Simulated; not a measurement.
**Geometry relaxation, with input and output: CH18O9 (part 1 of 2)**

- system: CH18O9 (disordered cell, 28 atoms in the cell)
- method: DFT PBE-D3(BJ), scalar-relativistic, plane waves, PAW, no spin polarisation

The run did not end well. It belongs to a series of runs on one base structure; here: start relaxed. Figures and captions count atoms from 1; the log counts them from 0 in places.

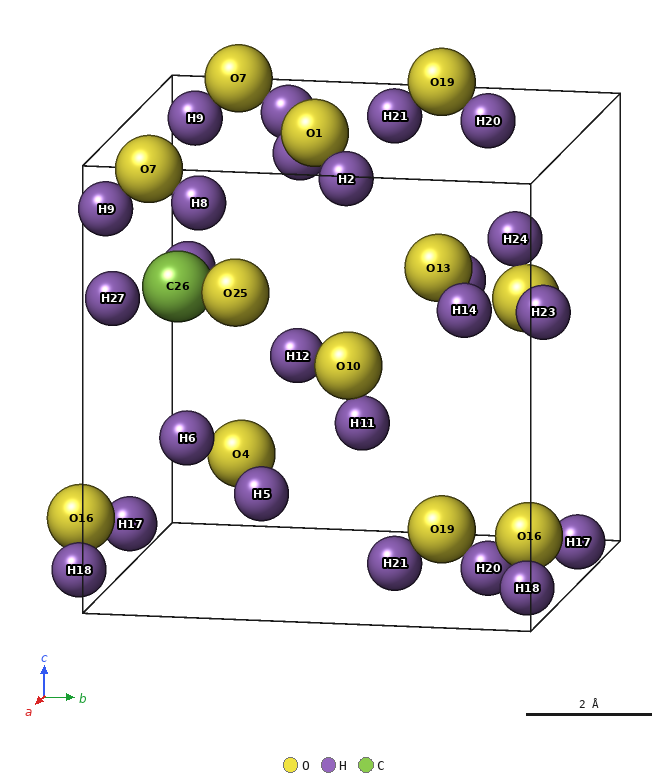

**Figure 1.** The starting structure (spheres-only view of the cell of the calculation, seen slightly off an axis; atoms are numbered from 1 in the order of the input).

**What the run reported**

- outcome: not converged
- hardware: 1 thread of Arm Neoverse V1, 24 GiB of memory available, shared host
- wall time: 42 s
- peak memory: 0.45 GiB

The run did not converge: “geometry relaxation did not converge after 15 steps: max|allowed force component| = 6.79e-1 eV/Å (threshold 3.0e-1). Raise `relax.max_steps` over both its present limit and 15, loosen `relax.f_tol`, or start from a geometry closer to equilibrium …” Its last values aren't those of a finished run. The input asks for low accuracy.

**The input**
```yaml
accuracy: low
crystal:
  lattice:
    - [7.314253, 0.0, 0.0]
    - [0.0, 7.314253, 0.0]
    - [0.0, 0.0, 7.314253]
  atoms:
    - { symbol: O, position: [0.5601466, 0.4302829, 1.002066] }
    - { symbol: H, position: [0.6176354, 0.5115957, 0.9147806] }
    - { symbol: H, position: [0.4592402, 0.3771782, 0.9347364] }
    - { symbol: O, position: [0.6334946, 0.2811505, 0.2938471] }
    - { symbol: H, position: [0.7279018, 0.3446959, 0.2261362] }
    - { symbol: H, position: [0.6934311, 0.1711843, 0.3368648] }
    - { symbol: O, position: [0.9943245, 0.1468866, 0.9979719] }
    - { symbol: H, position: [1.0004269, 0.2589896, 0.9277496] }
    - { symbol: H, position: [1.00091, 0.0513773, 0.9064837] }
    - { symbol: O, position: [0.1052802, 0.4141052, 0.3891918] }
    - { symbol: H, position: [0.0973051, 0.4436237, 0.2603487] }
    - { symbol: H, position: [0.0571879, 0.2909652, 0.3968819] }
    - { symbol: O, position: [0.5692993, 0.7079955, 0.713654] }
    - { symbol: H, position: [0.6491542, 0.7815212, 0.6378078] }
    - { symbol: H, position: [0.4488036, 0.7286885, 0.662781] }
    - { symbol: O, position: [0.7156004, 0.9392174, 0.1531763] }
    - { symbol: H, position: [0.623121, 1.029749, 0.1251214] }
    - { symbol: H, position: [0.8041649, 0.9526044, 0.0556437] }
    - { symbol: O, position: [0.2680105, 0.6550603, 0.0659549] }
    - { symbol: H, position: [0.268222, 0.7584912, -0.0167341] }
    - { symbol: H, position: [0.2674472, 0.5498066, -0.0143995] }
    - { symbol: O, position: [0.082891, 0.8065335, 0.5511245] }
    - { symbol: H, position: [0.2000925, 0.8679413, 0.5457979] }
    - { symbol: H, position: [0.0672443, 0.7784572, 0.679586] }
    - { symbol: O, position: [0.6875232, 0.2784336, 0.664831] }
    - { symbol: C, position: [0.6048197, 0.1338371, 0.6559606] }
    - { symbol: H, position: [0.6756067, 0.0017801, 0.6379937] }
    - { symbol: H, position: [0.4543804, 0.1266325, 0.6653843] }
basis:
  ecutwfc: 420.0
kpoints:
  mp_grid: { grid: [1, 1, 1] }
hamiltonian:
  xc: pbe
  dispersion: d3bj
scf:
  occupations: { method: fermi_dirac, width: 0.02 }
  lower_state_search: "off"
relax:
  f_tol: 0.3
  max_steps: 15
  adjacent_minimum: "off"
```

Command:
```bash
dft run input.yaml --threads 1 --pin off --max-ram 3072MiB --backend cpu --events-out ev --progress --plain --runs-dir out
```

**What the program printed**
```
Engine: dft, aarch64-unknown-linux-gnu
Pseudopotentials: kind: paw
Pseudopotential: O, paw, valence charge 6, recommended cutoff 420 eV (normal), O.paw
Pseudopotential: H, paw, valence charge 1, recommended cutoff 420 eV (normal), H.paw
Pseudopotential: C, paw, valence charge 4, recommended cutoff 420 eV (normal), C.paw
Functional definition: PBE
  parameter kappa = 0.804
  parameter beta = 0.06672455060314922
  exchange = pbe_x(kappa = kappa, mu = beta*pi^2/3)
  correlation = pbe_c(beta = beta)
Crystal: 28 atoms, lattice volume = 391.300 Å³
Basis set: ecut = 420 eV, 7689 PW (Γ), exchange–correlation on 100×100×100 points (8 copies of the dense FFT grid, shifted against one another)
Bands: 66, of which v1, the nominal top of the filled ones, is band 38 counted from 1 (37 counted from 0)
Symmetry: 1 space group operations
Space group: P1 (ITA 1), of the structure as read, at distance tolerance 7.3e-5 Å
k-points: 1
Non-local potential: O, projectors of the file, l = 0: 2, l = 1: 2, l = 2: 1
Non-local potential: H, projectors of the file, l = 0: 2, l = 1: 1
Non-local potential: C, projectors of the file, l = 0: 2, l = 1: 2, l = 2: 1
PAW form: soft (Blöchl's): semilocal exchange-correlation on the pseudo side does not see the compensation charge
PAW one-centre angular grid: O, 110 points (default); XC on 64 Gauss nodes
PAW one-centre angular grid: H, 110 points (default); XC on 64 Gauss nodes
PAW one-centre angular grid: C, 110 points (default); XC on 64 Gauss nodes
Initial density: superposition of atomic densities (neutral atoms: chi_scale 0, normalization atom), corrected by the library's trained network
Initial wavefunctions: pseudopotential atomic-orbital guess
Functional: x = pbe(κ = 0.804, μ = 0.2195149727645171), c = pbe(β = 0.06672455060314922)
SCF iter   1: F=—  HF=-5642.653588 eV  |F-HF|=—  |Δ(HF+E_count)|=         —  Δρ=4.63e-3  dr2=8.06e-2  ethr=1.77e-3  ⟨swp⟩=7.0  Hψ=339  notcnv=0  defer=3
preconditioner: auto → Resta (q_TF=auto, 2.076 Å⁻¹)  ε∞=2.0  [insulator: Δε(μ)=3.135 eV  Ē_g=16.167 eV  σ=0.020 eV  W_gap=1.00  n_scr=56 (ndim 8)  ℏωp=16.4 eV  f_vac=0.365  D(μ)=0.00/eV (n_scr^D=0)  ε∞_Penn≈2.0]
SCF iter   2: F=—  HF=-5642.623662 eV  |F-HF|=—  |Δ(HF+E_count)|=   2.99e-2  Δρ=2.28e-3  dr2=2.05e-2  ethr=1.06e-4  ⟨swp⟩=2.0  Hψ=99  notcnv=0  defer=20
SCF iter   3: F=—  HF=-5642.617489 eV  |F-HF|=—  |Δ(HF+E_count)|=   6.17e-3  Δρ=1.24e-3  dr2=7.12e-3  ethr=2.69e-5  ⟨swp⟩=2.0  Hψ=92  notcnv=0  defer=20
SCF iter   4: F=—  HF=-5642.615299 eV  |F-HF|=—  |Δ(HF+E_count)|=   2.19e-3  Δρ=6.64e-4  dr2=1.71e-3  ethr=9.36e-6  ⟨swp⟩=2.0  Hψ=92  notcnv=0  defer=20
SCF iter   5: F=—  HF=-5642.615017 eV  |F-HF|=—  |Δ(HF+E_count)|=   2.82e-4  Δρ=2.29e-4  dr2=2.11e-4  ethr=2.25e-6  ⟨swp⟩=2.0  Hψ=106  notcnv=0  defer=20
SCF iter   6: F=-5642.614988 eV  HF=-5642.614992 eV  |F-HF|=3.65e-6  |Δ(HF+E_count)|=   2.50e-5  Δρ=5.75e-5  dr2=1.44e-5  ethr=1.32e-7  ⟨swp⟩=3.0  Hψ=209  notcnv=0
SCF 1 converged in 6 iterations: F = -5642.614988 eV  dr2 = 1.44e-5
  greatest PAW one-centre occupation: 0.881 electrons in one spin orbital (limit 2), on the O atom at site 24 (counted from 0), in its partial waves of l = 0
relax step   1: F+E_penalty+E_count = -5642.61498810 eV  Δ(F+E_penalty+E_count) = +0.000e0 eV  max|allowed force component| = 1.585e0 eV/Å  Δτ_max = 0.0000 Å  (6 SCF iters, dr2 threshold 1.00e-4 eV, accepted)
Initial density: handed on by an earlier stage of this run
Initial wavefunctions: those handed on with the density
iter 1 solved again at ethr=5.84e-4 eV; its pass at ethr=3.10e-3 eV (dr2=4.44e-1 eV) is discarded
SCF iter   1: F=—  HF=-5643.321731 eV  |F-HF|=—  |Δ(HF+E_count)|=         —  Δρ=1.96e-2  dr2=4.64e-1  ethr=5.84e-4  ⟨swp⟩=1.0  Hψ=250  notcnv=0  defer=20
preconditioner: auto → Resta (q_TF=auto, 2.076 Å⁻¹)  ε∞=2.1  [insulator: Δε(μ)=3.068 eV  Ē_g=15.728 eV  σ=0.020 eV  W_gap=1.00  n_scr=56 (ndim 8)  ℏωp=16.1 eV  f_vac=0.370  D(μ)=0.00/eV (n_scr^D=0)  ε∞_Penn≈2.1]
SCF iter   2: F=—  HF=-5643.262123 eV  |F-HF|=—  |Δ(HF+E_count)|=   5.96e-2  Δρ=9.30e-3  dr2=9.82e-2  ethr=5.84e-4  ⟨swp⟩=2.0  Hψ=73  notcnv=0  defer=20
SCF iter   3: F=—  HF=-5643.269582 eV  |F-HF|=—  |Δ(HF+E_count)|=   7.46e-3  Δρ=3.72e-3  dr2=4.03e-2  ethr=1.29e-4  ⟨swp⟩=2.0  Hψ=122  notcnv=0  defer=20
SCF iter   4: F=—  HF=-5643.261432 eV  |F-HF|=—  |Δ(HF+E_count)|=   8.15e-3  Δρ=8.74e-4  dr2=2.35e-3  ethr=5.30e-5  ⟨swp⟩=2.0  Hψ=92  notcnv=0  defer=20
SCF iter   5: F=—  HF=-5643.261379 eV  |F-HF|=—  |Δ(HF+E_count)|=   5.32e-5  Δρ=4.44e-4  dr2=7.26e-4  ethr=3.10e-6  ⟨swp⟩=2.0  Hψ=116  notcnv=0  defer=20
SCF iter   6: F=—  HF=-5643.261281 eV  |F-HF|=—  |Δ(HF+E_count)|=   9.86e-5  Δρ=1.11e-4  dr2=4.45e-5  ethr=1.32e-7  ⟨swp⟩=3.0  Hψ=218  notcnv=0
SCF iter   7: F=-5643.261283 eV  HF=-5643.261287 eV  |F-HF|=3.34e-6  |Δ(HF+E_count)|=   5.94e-6  Δρ=4.26e-5  dr2=5.88e-6  ethr=5.85e-8  ⟨swp⟩=4.0  Hψ=160  notcnv=0
SCF 2 converged in 7 iterations: F = -5643.261283 eV  dr2 = 5.88e-6
  greatest PAW one-centre occupation: 0.882 electrons in one spin orbital (limit 2), on the O atom at site 24 (counted from 0), in its partial waves of l = 0
relax step   2: F+E_penalty+E_count = -5643.26128326 eV  Δ(F+E_penalty+E_count) = -6.463e-1 eV  max|allowed force component| = 1.833e0 eV/Å  Δτ_max = 0.1950 Å  (7 SCF iters, dr2 threshold 1.00e-4 eV, accepted)
iter 1 solved again at ethr=5.07e-4 eV; its pass at ethr=3.10e-3 eV (dr2=3.85e-1 eV) is discarded
SCF iter   1: F=—  HF=-5643.719932 eV  |F-HF|=—  |Δ(HF+E_count)|=         —  Δρ=1.80e-2  dr2=3.83e-1  ethr=5.07e-4  ⟨swp⟩=1.0  Hψ=285  notcnv=0  defer=20
preconditioner: auto → Resta (q_TF=auto, 2.076 Å⁻¹)  ε∞=2.0  [insulator: Δε(μ)=3.424 eV  Ē_g=16.087 eV  σ=0.020 eV  W_gap=1.00  n_scr=56 (ndim 8)  ℏωp=16.4 eV  f_vac=0.368  D(μ)=0.00/eV (n_scr^D=0)  ε∞_Penn≈2.0]
SCF iter   2: F=—  HF=-5643.686355 eV  |F-HF|=—  |Δ(HF+E_count)|=   3.36e-2  Δρ=8.72e-3  dr2=8.82e-2  ethr=5.04e-4  ⟨swp⟩=2.0  Hψ=79  notcnv=0  defer=20
SCF iter   3: F=—  HF=-5643.693923 eV  |F-HF|=—  |Δ(HF+E_count)|=   7.57e-3  Δρ=3.27e-3  dr2=3.20e-2  ethr=1.16e-4  ⟨swp⟩=2.0  Hψ=116  notcnv=0  defer=20
SCF iter   4: F=—  HF=-5643.687074 eV  |F-HF|=—  |Δ(HF+E_count)|=   6.85e-3  Δρ=6.87e-4  dr2=1.84e-3  ethr=4.20e-5  ⟨swp⟩=2.0  Hψ=92  notcnv=0  defer=20
SCF iter   5: F=—  HF=-5643.687037 eV  |F-HF|=—  |Δ(HF+E_count)|=   3.67e-5  Δρ=4.54e-4  dr2=7.74e-4  ethr=2.42e-6  ⟨swp⟩=2.0  Hψ=86  notcnv=0  defer=20
SCF iter   6: F=—  HF=-5643.686910 eV  |F-HF|=—  |Δ(HF+E_count)|=   1.27e-4  Δρ=1.17e-4  dr2=4.09e-5  ethr=1.02e-6  ⟨swp⟩=2.0  Hψ=83  notcnv=0  defer=20
SCF iter   7: F=-5643.686911 eV  HF=-5643.686914 eV  |F-HF|=2.80e-6  |Δ(HF+E_count)|=   3.95e-6  Δρ=3.59e-5  dr2=4.15e-6  ethr=5.38e-8  ⟨swp⟩=4.0  Hψ=168  notcnv=0
[...]
relax step   3: F+E_penalty+E_count = -5643.68691120 eV  Δ(F+E_penalty+E_count) = -4.256e-1 eV  max|allowed force component| = 2.742e0 eV/Å  Δτ_max = 0.1962 Å  (7 SCF iters, dr2 threshold 1.00e-4 eV, accepted)
preconditioner: auto → Resta (q_TF=auto, 2.076 Å⁻¹)  ε∞=2.0  [insulator: Δε(μ)=3.660 eV  Ē_g=16.188 eV  σ=0.020 eV  W_gap=1.00  n_scr=56 (ndim 8)  ℏωp=16.4 eV  f_vac=0.366  D(μ)=0.00/eV (n_scr^D=0)  ε∞_Penn≈2.0]
relax step   4: F+E_penalty+E_count = -5644.11685445 eV  Δ(F+E_penalty+E_count) = -4.299e-1 eV  max|allowed force component| = 2.227e0 eV/Å  Δτ_max = 0.2000 Å  (6 SCF iters, dr2 threshold 1.00e-4 eV, accepted)
preconditioner: auto → Resta (q_TF=auto, 2.076 Å⁻¹)  ε∞=2.0  [insulator: Δε(μ)=3.672 eV  Ē_g=16.209 eV  σ=0.020 eV  W_gap=1.00  n_scr=56 (ndim 8)  ℏωp=16.4 eV  f_vac=0.366  D(μ)=0.00/eV (n_scr^D=0)  ε∞_Penn≈2.0]
  greatest PAW one-centre occupation: 0.880 electrons in one spin orbital (limit 2), on the O atom at site 24 (counted from 0), in its partial waves of l = 0
relax step   5: F+E_penalty+E_count = -5644.58050491 eV  Δ(F+E_penalty+E_count) = -4.637e-1 eV  max|allowed force component| = 2.679e0 eV/Å  Δτ_max = 0.1948 Å  (7 SCF iters, dr2 threshold 1.00e-4 eV, accepted)
preconditioner: auto → Resta (q_TF=auto, 2.076 Å⁻¹)  ε∞=2.0  [insulator: Δε(μ)=3.712 eV  Ē_g=16.282 eV  σ=0.020 eV  W_gap=1.00  n_scr=56 (ndim 8)  ℏωp=16.4 eV  f_vac=0.369  D(μ)=0.00/eV (n_scr^D=0)  ε∞_Penn≈2.0]
relax step   6: F+E_penalty+E_count = -5644.87704704 eV  Δ(F+E_penalty+E_count) = -2.965e-1 eV  max|allowed force component| = 2.168e0 eV/Å  Δτ_max = 0.2000 Å  (7 SCF iters, dr2 threshold 1.00e-4 eV, accepted)
preconditioner: auto → Resta (q_TF=auto, 2.076 Å⁻¹)  ε∞=2.0  [insulator: Δε(μ)=3.754 eV  Ē_g=16.360 eV  σ=0.020 eV  W_gap=1.00  n_scr=56 (ndim 8)  ℏωp=16.4 eV  f_vac=0.375  D(μ)=0.00/eV (n_scr^D=0)  ε∞_Penn≈2.0]
  greatest PAW one-centre occupation: 0.879 electrons in one spin orbital (limit 2), on the O atom at site 24 (counted from 0), in its partial waves of l = 0
relax step   7: F+E_penalty+E_count = -5645.23122803 eV  Δ(F+E_penalty+E_count) = -3.542e-1 eV  max|allowed force component| = 1.106e0 eV/Å  Δτ_max = 0.1941 Å  (7 SCF iters, dr2 threshold 1.00e-4 eV, accepted)
preconditioner: auto → Resta (q_TF=auto, 2.076 Å⁻¹)  ε∞=2.0  [insulator: Δε(μ)=3.746 eV  Ē_g=16.395 eV  σ=0.020 eV  W_gap=1.00  n_scr=56 (ndim 8)  ℏωp=16.4 eV  f_vac=0.380  D(μ)=0.00/eV (n_scr^D=0)  ε∞_Penn≈2.0  vacuum switching on, ρ_ref=1.9e-2 e/Å³]
relax step   8: F+E_penalty+E_count = -5645.44885719 eV  Δ(F+E_penalty+E_count) = -2.176e-1 eV  max|allowed force component| = 9.105e-1 eV/Å  Δτ_max = 0.2000 Å  (6 SCF iters, dr2 threshold 1.00e-4 eV, accepted)
preconditioner: auto → Resta (q_TF=auto, 2.076 Å⁻¹)  ε∞=2.0  [insulator: Δε(μ)=3.755 eV  Ē_g=16.404 eV  σ=0.020 eV  W_gap=1.00  n_scr=56 (ndim 8)  ℏωp=16.4 eV  f_vac=0.383  D(μ)=0.00/eV (n_scr^D=0)  ε∞_Penn≈2.0]
relax step   9: F+E_penalty+E_count = -5645.69405297 eV  Δ(F+E_penalty+E_count) = -2.452e-1 eV  max|allowed force component| = 1.170e0 eV/Å  Δτ_max = 0.1945 Å  (6 SCF iters, dr2 threshold 1.00e-4 eV, accepted)
preconditioner: auto → Resta (q_TF=auto, 2.076 Å⁻¹)  ε∞=2.0  [insulator: Δε(μ)=3.758 eV  Ē_g=16.446 eV  σ=0.020 eV  W_gap=1.00  n_scr=56 (ndim 8)  ℏωp=16.4 eV  f_vac=0.382  D(μ)=0.00/eV (n_scr^D=0)  ε∞_Penn≈2.0  vacuum switching on, ρ_ref=2.0e-2 e/Å³]
  greatest PAW one-centre occupation: 0.878 electrons in one spin orbital (limit 2), on the O atom at site 24 (counted from 0), in its partial waves of l = 0
relax step  10: F+E_penalty+E_count = -5645.87605663 eV  Δ(F+E_penalty+E_count) = -1.820e-1 eV  max|allowed force component| = 9.660e-1 eV/Å  Δτ_max = 0.2000 Å  (6 SCF iters, dr2 threshold 1.00e-4 eV, accepted)
preconditioner: auto → Resta (q_TF=auto, 2.076 Å⁻¹)  ε∞=2.0  [insulator: Δε(μ)=3.693 eV  Ē_g=16.467 eV  σ=0.020 eV  W_gap=1.00  n_scr=56 (ndim 8)  ℏωp=16.4 eV  f_vac=0.388  D(μ)=0.00/eV (n_scr^D=0)  ε∞_Penn≈2.0]
relax step  11: F+E_penalty+E_count = -5646.02643367 eV  Δ(F+E_penalty+E_count) = -1.504e-1 eV  max|allowed force component| = 1.007e0 eV/Å  Δτ_max = 0.1940 Å  (7 SCF iters, dr2 threshold 1.00e-4 eV, accepted)
preconditioner: auto → Resta (q_TF=auto, 2.076 Å⁻¹)  ε∞=2.0  [insulator: Δε(μ)=3.612 eV  Ē_g=16.483 eV  σ=0.020 eV  W_gap=1.00  n_scr=56 (ndim 8)  ℏωp=16.4 eV  f_vac=0.391  D(μ)=0.00/eV (n_scr^D=0)  ε∞_Penn≈2.0]
relax step  12: F+E_penalty+E_count = -5646.14719042 eV  Δ(F+E_penalty+E_count) = -1.208e-1 eV  max|allowed force component| = 9.730e-1 eV/Å  Δτ_max = 0.2000 Å  (6 SCF iters, dr2 threshold 1.00e-4 eV, accepted)
preconditioner: auto → Resta (q_TF=auto, 2.076 Å⁻¹)  ε∞=2.0  [insulator: Δε(μ)=3.521 eV  Ē_g=16.507 eV  σ=0.020 eV  W_gap=1.00  n_scr=56 (ndim 8)  ℏωp=16.4 eV  f_vac=0.394  D(μ)=0.00/eV (n_scr^D=0)  ε∞_Penn≈2.0]
relax step  13: F+E_penalty+E_count = -5646.21151918 eV  Δ(F+E_penalty+E_count) = -6.433e-2 eV  max|allowed force component| = 1.529e0 eV/Å  Δτ_max = 0.1969 Å  (6 SCF iters, dr2 threshold 1.00e-4 eV, accepted)
preconditioner: auto → Resta (q_TF=auto, 2.076 Å⁻¹)  ε∞=2.0  [insulator: Δε(μ)=3.590 eV  Ē_g=16.526 eV  σ=0.020 eV  W_gap=1.00  n_scr=56 (ndim 8)  ℏωp=16.4 eV  f_vac=0.400  D(μ)=0.00/eV (n_scr^D=0)  ε∞_Penn≈2.0  vacuum switching on, ρ_ref=2.0e-2 e/Å³]
  greatest PAW one-centre occupation: 0.877 electrons in one spin orbital (limit 2), on the O atom at site 24 (counted from 0), in its partial waves of l = 0
```
